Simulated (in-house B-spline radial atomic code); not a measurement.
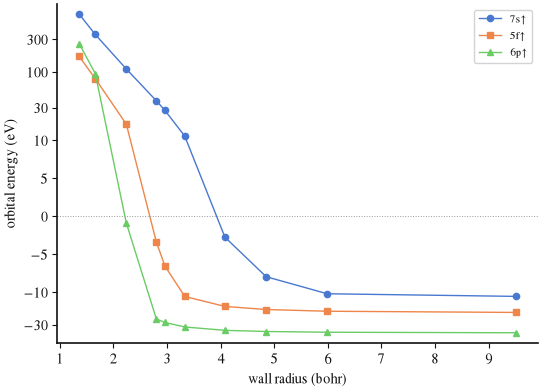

Es⁺ (Z = 99, 98 electrons) in the configuration [Rn] 5f11 7s1 (high spin). It is put inside a hard spherical wall of varying radius. Theory: scalar-relativistic (spin-free one-electron X2C) Hartree-Fock, spin-polarised, average of configuration, Fermi nucleus, hard spherical wall, basis-set limit (computed with an in-house B-spline radial code). The plot shows the outer orbital energies (spin up), on a scale that is linear within ±10 eV and logarithmic beyond.

> Describe the level shifts under confinement.

The levels rise as the wall closes in: 7s↑ goes from −11.4 eV at 9.51 bohr to 706.1 eV at 1.36 bohr and passes zero between 4.08 and 3.33 bohr. On compression 5f↑ drops below 6p↑ between 2.24 and 1.66 bohr; the level of higher l rises less. The fastest to rise is 7s↑ (by 717.5 eV), the slowest 5f↑ (by 189.3 eV): the wall presses hardest on the most extended orbitals.

Run times: 10 timed runs behind this needed 0.38 to 0.56 s of wall time each (median 0.49 s), on one thread (processor not recorded).
